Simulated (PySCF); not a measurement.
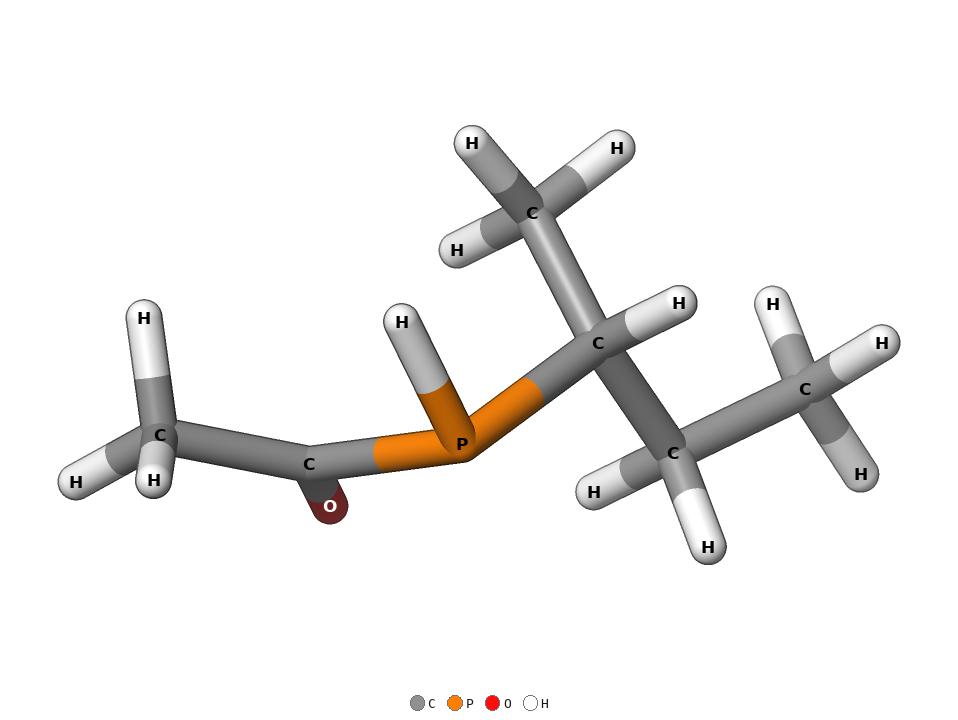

The geometry was computed by an optimisation with GFN2-xTB. No frequency run is at hand to confirm it as a minimum. Properties computed with PBE0/pcSseg-1, gas phase (PySCF 2.14.0).

### Give the LUMO energy (Kohn–Sham orbital) at this level.

−0.80 eV.

### Estimate the HOMO energy (Kohn–Sham orbital).

−6.74 eV.

### Give the dipole moment at this level.

2.24 D.

The geometry is semi-empirical. Around P such bond lengths and angles can be off by a tenth of an ångström or more and by several degrees, and values that hang on the shape move with them.

The PBE0/pcSseg-1 NMR shielding run behind this (21 atoms in its input) needed 27 s of wall time on one thread (processor not recorded).
